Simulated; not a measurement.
System: the neptunium ion Np¹⁷⁺, configuration [Xe] 4f14 5d8 (high spin). Method: non-relativistic Kohn-Sham, r2SCAN, spin-polarised, spherical densities, point nucleus; computed with the in-house radial solver.

Wanted: the radial spin density.

The curve integrates to 2 unpaired electrons, held by 5d (+2). Its largest value, 3.63 electrons/bohr, lies near r = 0.75 bohr. Regions of the opposite sign are negligible. At the nucleus the spin density is −1.61 bohr⁻³.

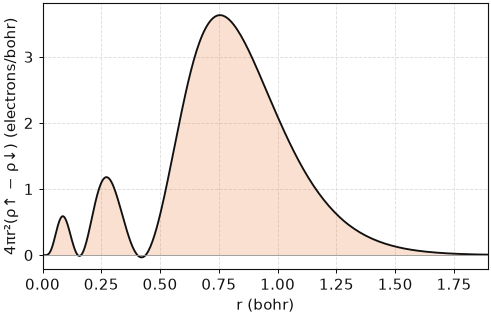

Time and hardware: the run behind this took 0.26 s on one thread (processor not recorded).
